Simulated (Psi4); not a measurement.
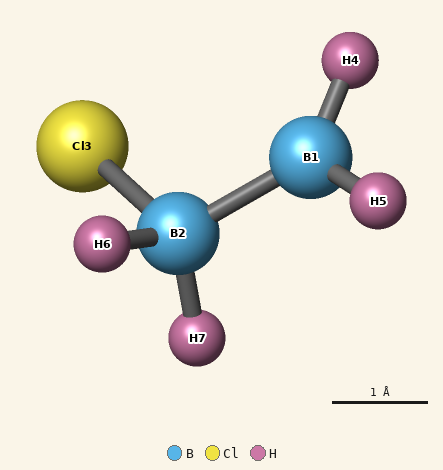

Fig. 1: The structure (ball-and-stick view, seen at a tilt; atoms are numbered from 1 in the order of the input).

## B$_{2}$H$_{4}$Cl (charge −1): field calculation

The run: field calculation of B$_{2}$H$_{4}$Cl, charge −1. Method and program: SOS-MP2/6-311G, RHF, in an applied electric field (Psi4 1.11).

The geometry comes from this level: GFN2-xTB.

**Input file (job.in)**
```
memory 1600 mb

molecule geom {
  -1 1
  B     -0.832540    -0.102690    -0.575030
  B      0.541540     0.210460     0.317780
  Cl     1.136380    -1.313640     1.363130
  H     -1.443690    -1.119080    -0.629330
  H     -1.303990     0.752440    -1.259920
  H      0.393860     1.085900     1.146030
  H      1.508450     0.486610    -0.362670
  symmetry c1
  no_reorient
  no_com
}

set {
  basis 6-311G
  freeze_core true
  mp2_type conv
  perturb_h true
  perturb_with dipole
  perturb_dipole [0.0, 0.0, 0.01]
}

e_tot = energy('sos-mp2')
print_variables()
```

Machine: 1 thread of Intel Xeon @ 2.50GHz (Skylake/Cascade Lake), 16 GiB of memory available, shared host.

Command:
```bash
psi4 -n 1 job.in job.out
```

**Log**
```
Psi4 1.11 release

   => Loading Basis Set <=

    Name: 6-311G
    Role: ORBITAL
    Keyword: BASIS

         ---------------------------------------------------------
                                   SCF
                              RHF Reference
                        1 Threads,   1525 MiB Core
         ---------------------------------------------------------

  ==> Geometry <==

    Molecular point group: c1
    Full point group: C1

    Geometry (in Angstrom), charge = -1, multiplicity = 1:

       Center              X                  Y                   Z               Mass
    ------------   -----------------  -----------------  -----------------  -----------------
         B           -0.832540000000    -0.102690000000    -0.575030000000    11.009305360000
         B            0.541540000000     0.210460000000     0.317780000000    11.009305360000
         CL           1.136380000000    -1.313640000000     1.363130000000    34.968852682000
         H           -1.443690000000    -1.119080000000    -0.629330000000     1.007825032230
         H           -1.303990000000     0.752440000000    -1.259920000000     1.007825032230
         H            0.393860000000     1.085900000000     1.146030000000     1.007825032230
         H            1.508450000000     0.486610000000    -0.362670000000     1.007825032230

  Running in c1 symmetry.

  Rotational constants: A =      0.96497  B =      0.09154  C =      0.08526 [cm^-1]
  Rotational constants: A =  28929.00169  B =   2744.29444  C =   2556.06140 [MHz]
  Nuclear repulsion =   72.755456708253050

  Charge       = -1
  Multiplicity = 1
  Electrons    = 32
  Nalpha       = 16
  Nbeta        = 16

  ==> Algorithm <==

  SCF Algorithm Type is PK.
  DIIS enabled.
  MOM disabled.
  Fractional occupation disabled.
  Guess Type is SAD.
  Energy threshold   = 1.00e-08
  Density threshold  = 1.00e-08
  Integral threshold = 1.00e-12

  ==> Primary Basis <==

  Basis Set: 6-311G
    Blend: 6-311G
    Number of shells: 37
    Number of basis functions: 59
    Number of Cartesian functions: 59
    Spherical Harmonics?: true
    Max angular momentum: 1

  ==> Integral Setup <==

  Using in-core PK algorithm.
   Calculation information:
      Number of atoms:                   7
      Number of AO shells:              37
      Number of primitives:             75
      Number of atomic orbitals:        59
      Number of basis functions:        59

      Integral cutoff                 1.00e-12
      Number of threads:                 1

  Performing in-core PK
  Using 3134670 doubles for integral storage.
  We computed 220471 shell quartets total.
  Whereas there are 247456 unique shell quartets.

  ==> DiskJK: Disk-Based J/K Matrices <==

    J tasked:                  Yes
    K tasked:                  Yes
    wK tasked:                  No
    Memory [MiB]:             1144
    Schwarz Cutoff:          1E-12

  Perturbing V by 0.010000 mu(z).
  Minimum eigenvalue in the overlap matrix is 4.3917464768E-03.
  Reciprocal condition number of the overlap matrix is 7.7677350658E-04.
    Using symmetric orthogonalization.

  ==> Pre-Iterations <==

  SCF Guess: Superposition of Atomic Densities via on-the-fly atomic UHF (no occupation information).

   -------------------------
    Irrep   Nso     Nmo
   -------------------------
     A         59      59
   -------------------------
    Total      59      59
   -------------------------

  ==> Iterations <==

                        Total Energy        Delta E     RMS |[F,P]|

   @RHF iter SAD:  -510.28256533751630   -5.10283e+02   0.00000e+00
   @RHF iter   1:  -511.14724184463273   -8.64677e-01   5.00063e-03 DIIS/ADIIS
   @RHF iter   2:  -511.21187793010461   -6.46361e-02   1.66930e-03 DIIS/ADIIS
   @RHF iter   3:  -511.21835306013821   -6.47513e-03   3.38860e-04 DIIS/ADIIS
   @RHF iter   4:  -511.21916601608160   -8.12956e-04   7.25592e-05 DIIS
   @RHF iter   5:  -511.21920453124153   -3.85152e-05   1.96955e-05 DIIS
   @RHF iter   6:  -511.21920683096243   -2.29972e-06   4.32723e-06 DIIS
   @RHF iter   7:  -511.21920693495912   -1.03997e-07   1.13168e-06 DIIS
   @RHF iter   8:  -511.21920694164709   -6.68797e-09   3.55369e-07 DIIS
   @RHF iter   9:  -511.21920694289406   -1.24697e-09   1.23267e-07 DIIS
   @RHF iter  10:  -511.21920694310114   -2.07081e-10   3.91341e-08 DIIS
   @RHF iter  11:  -511.21920694312195   -2.08047e-11   7.01607e-09 DIIS
  Energy and wave function converged.

  ==> Post-Iterations <==

    Orbital Energies [Eh]
    ---------------------

    Doubly Occupied:

       1A   -104.596707     2A    -10.324889     3A     -7.793036
       4A     -7.790783     5A     -7.790754     6A     -7.398176
       7A     -7.373143     8A     -0.862021     9A     -0.543273
      10A     -0.445723    11A     -0.316149    12A     -0.302380
      13A     -0.271520    14A     -0.253587    15A     -0.208683
      16A     -0.189159

    Virtual:

      17A      0.264263    18A      0.359509    19A      0.372277
      20A      0.384706    21A      0.410283    22A      0.419157
      23A      0.457213    24A      0.550483    25A      0.566189
      26A      0.616337    27A      0.620559    28A      0.626162
      29A      0.640303    30A      0.678727    31A      0.682910
      32A      0.696220    33A      0.858600    34A      0.890389
      35A      0.897463    36A      0.930654    37A      0.950260
      38A      1.021276    39A      1.385632    40A      2.254106
      41A      2.289608    42A      2.315173    43A      2.416804
      44A      2.479029    45A      2.536371    46A      2.702455
      47A      2.721302    48A      2.774261    49A      2.794498
      50A      2.893035    51A      2.922659    52A      2.959832
      53A     10.536397    54A     15.028577    55A     15.281819
      56A     26.500315    57A     26.535692    58A     26.793474
      59A    219.383830

    Final Occupation by Irrep:
              A
    DOCC [    16 ]
    NA   [    16 ]
    NB   [    16 ]

  @RHF Final Energy:  -511.21920694312195

   => Energetics <=

    Nuclear Repulsion Energy =             72.7554567082530497
    One-Electron Energy =                -855.0293633543009264
    Two-Electron Energy =                 271.0546997029259160
    Total Energy =                       -511.2192069431219466

Computation Completed

Properties will be evaluated at   0.000000,   0.000000,   0.000000 [a0]

Properties computed using the SCF density matrix

 Multipole Moments:

 ------------------------------------------------------------------------------------
     Multipole            Electronic (a.u.)      Nuclear  (a.u.)        Total (a.u.)
 ------------------------------------------------------------------------------------

 L = 1.  Multiply by 2.5417464519 to convert [e a0] to [Debye]
 Dipole X            :        -33.5364443           32.1595293           -1.3769150
 Dipole Y            :         39.9935126          -38.9040941            1.0894184
 Dipole Z            :        -41.0172813           39.2705309           -1.7467504
 Magnitude           :                                                    2.4766640

 ------------------------------------------------------------------------------------

	total time  =          1 seconds =       0.02 minutes
 MINTS: Wrapper to libmints.

   Calculation information:
      Number of threads:                 1
      Number of atoms:                   7
      Number of AO shells:              37
      Number of SO shells:              37
      Number of primitives:             75
      Number of atomic orbitals:        59
      Number of basis functions:        59

      Number of irreps:                  1
      Integral cutoff                 1.00e-12
      Number of functions per irrep: [  59 ]

 OEINTS: Overlap, kinetic, potential, dipole, and quadrupole integrals
         stored in file 35.

      Computing two-electron integrals...done
      Computed 1401091 non-zero two-electron integrals.
        Stored in file 33.

  Module OCC Options:
  ----------------------------------------------------------------------------
  ACTIVE                        => (empty)
  BASIS_RELATIVISTIC            => (empty)
  BENCH                         => (empty)
  CACHELEVEL                    => (empty)
  CCL_ENERGY                    => (empty)
  CC_MAXITER                    => (empty)
  CC_TYPE                       => (empty)
  CEPA_OS_SCALE                 => (empty)
  CEPA_SOS_SCALE                => (empty)
  CEPA_SS_SCALE                 => (empty)
  CEPA_TYPE                     => (empty)
  CI_TYPE                       => (empty)
  CUBEPROP_BASIS_FUNCTIONS      => (empty)
  CUBEPROP_FILEPATH             => (empty)
  CUBEPROP_ISOCONTOUR_THRESHOLD => (empty)
  CUBEPROP_ORBITALS             => (empty)
  CUBEPROP_TASKS                => (empty)
  CUBIC_BASIS_TOLERANCE         => (empty)
  CUBIC_BLOCK_MAX_POINTS        => (empty)
  CUBIC_GRID_OVERAGE            => (empty)
  CUBIC_GRID_SPACING            => (empty)
  CUTOFF                        => (empty)
  DDX                           => (empty)
  DEBUG                         => (empty)
  DERTYPE                       => (empty)
  DF_BASIS_CC                   => (empty)
  DIE_IF_NOT_CONVERGED          => (empty)
  DIIS_MAX_VECS                 => (empty)
  DIIS_MIN_VECS                 => (empty)
  DKH_ORDER                     => (empty)
  DOCC                          => (empty)
  DO_DIIS                       => (empty)
  DO_LEVEL_SHIFT                => (empty)
  DO_SCS                        => (empty)
  DO_SOS                        => (empty)
  E3_SCALE                      => (empty)
  EA_POLES                      => (empty)
  EKT_EA                        => (empty)
  EKT_IP                        => (empty)
  EP_EA_POLES                   => (empty)
  EP_IP_POLES                   => (empty)
  EP_MAXITER                    => (empty)
  EXTERNAL_POTENTIAL_SYMMETRY   => (empty)
  E_CONVERGENCE                 => 1e-06           !
  FREEZE_CORE                   => TRUE            !
  FREEZE_CORE_POLICY            => (empty)
  FROZEN_DOCC                   => (empty)
  FROZEN_UOCC                   => (empty)
  INTEGRAL_PACKAGE              => (empty)
  IP_POLES                      => (empty)
  LEVEL_SHIFT                   => (empty)
  LITERAL_CFOUR                 => (empty)
  LS_THC_BASIS_TOLERANCE        => (empty)
  LS_THC_DF                     => (empty)
  LS_THC_PRUNING_SCHEME         => (empty)
  LS_THC_RADIAL_POINTS          => (empty)
  LS_THC_SPHERICAL_POINTS       => (empty)
  LS_THC_S_EPSILON              => (empty)
  LS_THC_WEIGHTS_TOLERANCE      => (empty)
  MAT_NUM_COLUMN_PRINT          => (empty)
  MAX_MOGRAD_CONVERGENCE        => (empty)
  MAX_RADIAL_MOMENT             => (empty)
  MBIS_D_CONVERGENCE            => (empty)
  MBIS_MAXITER                  => (empty)
  MBIS_PRUNING_SCHEME           => (empty)
  MBIS_RADIAL_POINTS            => (empty)
  MBIS_SPHERICAL_POINTS         => (empty)
  MOGRAD_DAMPING                => (empty)
  MOLDEN_WITH_VIRTUAL           => (empty)
  MO_MAXITER                    => (empty)
  MO_READ                       => (empty)
  MO_STEP_MAX                   => (empty)
  MO_WRITE                      => (empty)
  MP2_OS_SCALE                  => (empty)
  MP2_SOS_SCALE                 => (empty)
  MP2_SOS_SCALE2                => (empty)
  MP2_SS_SCALE                  => (empty)
  MP2_TYPE                      => CONV            !
  MP_TYPE                       => (empty)
  NAT_ORBS                      => (empty)
  NUM_FROZEN_DOCC               => (empty)
  NUM_FROZEN_UOCC               => (empty)
  NUM_GPUS                      => (empty)
  OCC_ORBS_PRINT                => (empty)
  OEPROP                        => (empty)
  OPT_METHOD                    => (empty)
  ORBITAL_OPTIMIZER_PACKAGE     => (empty)
  ORB_OPT                       => FALSE           !
  ORB_RESP_SOLVER               => (empty)
  ORTH_TYPE                     => (empty)
  OS_SCALE                      => (empty)
  PARENT_SYMMETRY               => (empty)
  PCG_BETA_TYPE                 => (empty)
  PCG_CONVERGENCE               => (empty)
  PCG_MAXITER                   => (empty)
  PCM                           => (empty)
  PE                            => (empty)
  PRINT                         => (empty)
  PRINT_NOONS                   => (empty)
  PROPERTIES                    => (empty)
  PROPERTIES_ORIGIN             => (empty)
  PUREAM                        => (empty)
  QC_MODULE                     => (empty)
  RAS1                          => (empty)
  RAS2                          => (empty)
  RAS3                          => (empty)
  RAS4                          => (empty)
  RELATIVISTIC                  => (empty)
  RELAXED                       => (empty)
  REMP_A                        => (empty)
  RESTRICTED_DOCC               => (empty)
  RESTRICTED_UOCC               => (empty)
  RMS_MOGRAD_CONVERGENCE        => (empty)
  R_CONVERGENCE                 => (empty)
  SCF_TYPE                      => (empty)
  SCREENING                     => (empty)
  SCS_TYPE                      => (empty)
  SOCC                          => (empty)
  SOS_TYPE                      => (empty)
  SPIN_SCALE_TYPE               => SOS             !
  SS_SCALE                      => (empty)
  SYMMETRIZE                    => (empty)
  TPDM_ABCD_TYPE                => (empty)
  WFN                           => (empty)
  WFN_TYPE                      => OMP2            !
  WRITER_FILE_LABEL             => (empty)
  ZORA_BASIS_TOLERANCE          => (empty)
  ZORA_NR_DEBUG                 => (empty)
  ZORA_PRUNING_SCHEME           => (empty)
  ZORA_RADIAL_POINTS            => (empty)
  ZORA_SPHERICAL_POINTS         => (empty)

 ==============================================================================
 ==============================================================================
 ==============================================================================

                             MP2

 ==============================================================================
 ==============================================================================
 ==============================================================================

	MO spaces per irreps...

	IRREP   FC    OCC   VIR  FV
	==============================
	   A     7     9    43    0
	==============================

	Memory is   1600 MB
	Cost of iabc is      8 MB
	Cost of abcd is     24 MB
	Switching to the incore algorithm for iabc..
	Switching to the incore algorithm for abcd..

	Computing MP2 energy using SCF MOs (Canonical MP2)...
	==============================================================================
	Nuclear Repulsion Energy (a.u.)    :    72.75545670825305
	SCF Energy (a.u.)                  :  -511.21920694312195
	REF Energy (a.u.)                  :  -511.21920694312195
	Alpha-Alpha Contribution (a.u.)    :    -0.01662502695841
	Alpha-Beta Contribution (a.u.)     :    -0.14105501017158
	Beta-Beta Contribution (a.u.)      :    -0.01662502695841
	Scaled_SS Correlation Energy (a.u.):    -0.01108335130560
	Scaled_OS Correlation Energy (a.u.):    -0.16926601220590
	SCS-MP2 Total Energy (a.u.)        :  -511.39955630663349
	SOS-MP2 Total Energy (a.u.)        :  -511.38847295532787
	SCSN-MP2 Total Energy (a.u.)       :  -511.27772703801548
	SCS-MP2-VDW Total Energy (a.u.)    :  -511.41638238309997
	SOS-PI-MP2 Total Energy (a.u.)     :  -511.41668395736218
	MP2 Correlation Energy (a.u.)      :    -0.17430506408839
	MP2 Total Energy (a.u.)            :  -511.39351200721035
	==============================================================================

	total time  =          0 seconds =       0.00 minutes

  Variable Map:
  ----------------------------------------------------------------------------
  "CURRENT CORRELATION ENERGY"           =>      -0.169266012206
  "CURRENT ENERGY"                       =>    -511.388472955328
  "CURRENT REFERENCE ENERGY"             =>    -511.219206943122
  "DD SOLVATION ENERGY"                  =>       0.000000000000
  "HF KINETIC ENERGY"                    =>     511.479732253334
  "HF POTENTIAL ENERGY"                  =>   -1022.698939196456
  "HF TOTAL ENERGY"                      =>    -511.219206943122
  "HF VIRIAL RATIO"                      =>       1.999490643922
  "MP2 CORRELATION ENERGY"               =>      -0.174305064088
  "MP2 DOUBLES ENERGY"                   =>      -0.174305064088
  "MP2 OPPOSITE-SPIN CORRELATION ENERGY" =>      -0.141055010172
  "MP2 SAME-SPIN CORRELATION ENERGY"     =>      -0.033250053917
  "MP2 SINGLES ENERGY"                   =>       0.000000000000
  "MP2 TOTAL ENERGY"                     =>    -511.393512007210
  "NUCLEAR REPULSION ENERGY"             =>      72.755456708253
  "ONE-ELECTRON ENERGY"                  =>    -855.029363354301
  "PCM POLARIZATION ENERGY"              =>       0.000000000000
  "PE ENERGY"                            =>       0.000000000000
  "SCF ITERATION ENERGY"                 =>    -511.219206943122
  "SCF ITERATIONS"                       =>      11.000000000000
  "SCF TOTAL ENERGY"                     =>    -511.219206943122
  "SCS(N)-MP2 CORRELATION ENERGY"        =>      -0.058520094894
  "SCS(N)-MP2 TOTAL ENERGY"              =>    -511.277727038015
  "SCS-MP2 CORRELATION ENERGY"           =>      -0.180349363512
  "SCS-MP2 TOTAL ENERGY"                 =>    -511.399556306633
  "SCS-MP2-VDW CORRELATION ENERGY"       =>      -0.197175439978
  "SCS-MP2-VDW TOTAL ENERGY"             =>    -511.416382383100
  "SOS-MP2 CORRELATION ENERGY"           =>      -0.169266012206
  "SOS-MP2 TOTAL ENERGY"                 =>    -511.388472955328
  "SOS-PI-MP2 CORRELATION ENERGY"        =>      -0.197477014240
  "SOS-PI-MP2 TOTAL ENERGY"              =>    -511.416683957362
  "TWO-ELECTRON ENERGY"                  =>     271.054699702926

  Array Variable Map:
  ----------------------------------------------------------------------------
  "CURRENT DIPOLE"                       =>      -1.376914988139 ... -1.746750425944 1 by 3
  "SCF DIPOLE"                           =>      -1.376914988139 ... -1.746750425944 1 by 3
  "SCF TOTAL ENERGIES"                   =>    -510.282565337516 ... -511.219206943122 1 by 12

    Psi4 run time: 0:00:02.36
```

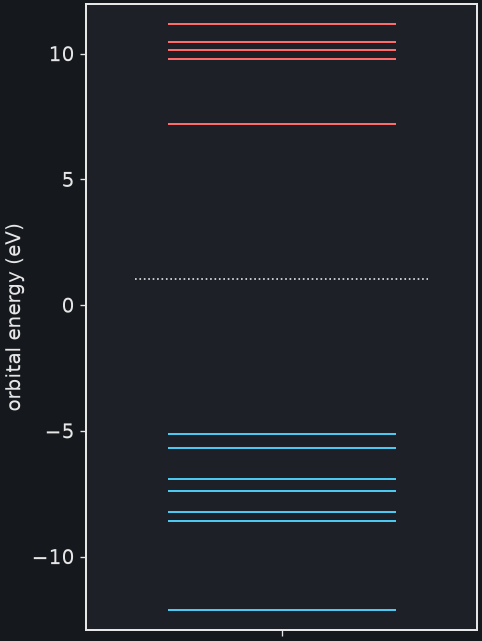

Fig. 2: Orbital energies near the frontier (SCF reference); the dotted line parts filled from empty levels, and levels within 0.02 eV of each other stand side by side. Highest filled −5.15 eV, lowest empty 7.19 eV, 12.34 eV apart.

**Summary**

| quantity | value |
| --- | --- |
| outcome | converged |
| total energy | −511.388473 hartree |
| SCF energy | −511.219207 hartree |
| MP2 energy | −511.393512 hartree |
| correlation energy | −0.169266 hartree |
| basis functions | 59 |
| HOMO of the SCF reference | −5.15 eV |
| LUMO of the SCF reference | 7.19 eV |
| wall time | 4.2 s |
| peak memory | 0.23 GiB |
